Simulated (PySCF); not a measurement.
# C2H5F3SSi: what the fields show

The calculation's input:

```
{"job": {"kind": "uv", "xc": "CAM-B3LYP", "basis": "def2-SVPD", "nstates": 8, "ntriplets": 3}, "charge": 0, "multiplicity": 1}
C      2.425205    -0.129769    -0.143499
S      0.781994    -0.725291    -0.668059
Si    -0.420639     0.335402     0.713953
C     -2.244349    -0.189007     0.346589
F     -2.467732    -1.506972     0.485233
F     -2.666121     0.146115    -0.884789
F     -3.084956     0.423741     1.207222
H      3.150593    -0.630615    -0.774883
H      2.487954     0.943305    -0.284095
H      2.595677    -0.389506     0.895099
H     -0.383968     1.779328     0.514566
H     -0.172460    -0.057417     2.096074
```

Command:

```sh
OMP_NUM_THREADS=1 python probes_run.py task.json out
```

Geometry: GFN2-xTB.

Computed with CAM-B3LYP/def2-SVPD, SCF density, gas phase (PySCF 2.14.0).

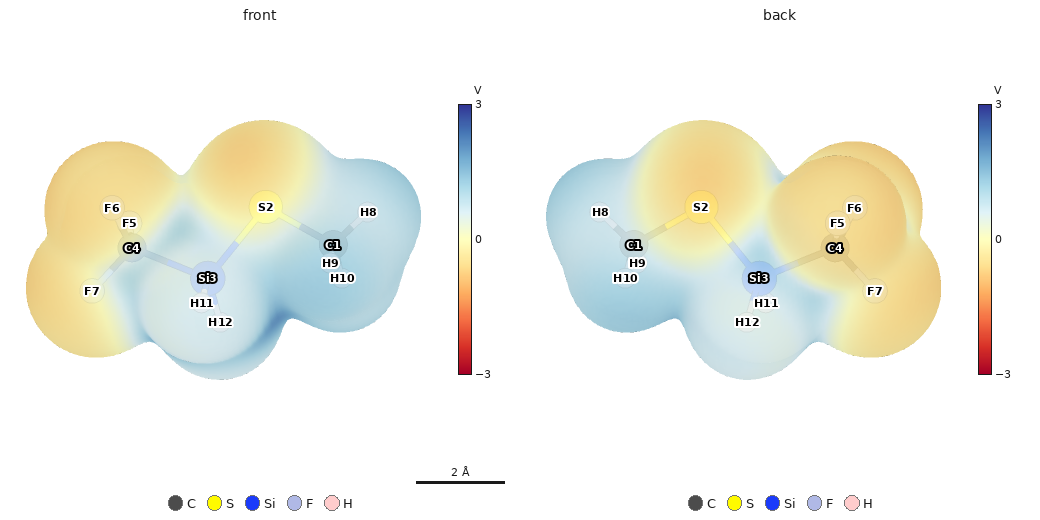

Figure 1. The molecular electrostatic potential painted on the density surface at 0.002 e/bohr³, seen from the front and from behind; the colour scale runs from red (negative) to blue (positive).

Describe the electrostatic potential map.

Answer. The most negative region (about −0.7 V) lies over S2, F5, F6 and F7, the most positive (about +2.0 V) over Si3.

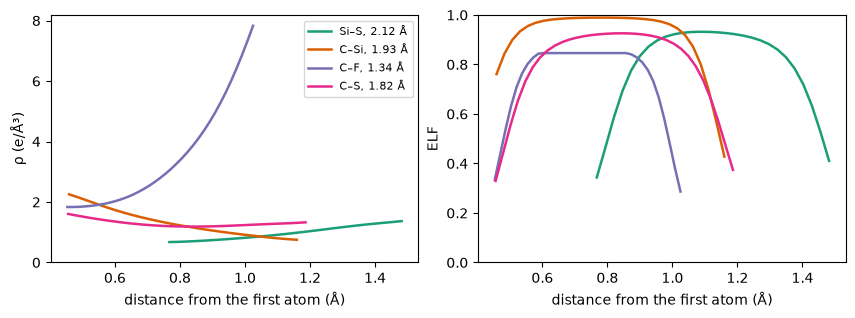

Figure 2. Electron density and electron localisation function along straight lines between neighbouring atoms. The curves leave out the atomic cores.

What can be read from the curves?

Answer. Si–S (2.12 Å): ρ at the midpoint is about 0.87 e/Å³; the ELF peaks at about 0.95 between the atoms: a shared electron pair.
C–Si (1.93 Å): the density is about 0.96 e/Å³ at the midpoint; the ELF peaks at about 1 between the atoms; localised, covalent bonding.
C–F (1.34 Å): ρ at the midpoint is about 2.3 e/Å³, with its minimum of 1.8 e/Å³ about 0.5 Å from C; the ELF peaks at about 0.85 between the atoms: a shared but strongly polarised pair.
C–S (1.82 Å): ρ at the midpoint is about 1.2 e/Å³; the ELF peaks at about 0.95 between the atoms (a covalent bond).

Run time: the TDDFT CAM-B3LYP/def2-SVPD run behind this (12 atoms in its input) took 71 s on one thread of Arm Neoverse N1, with a peak memory of 0.89 GiB. The host was shared with other jobs.
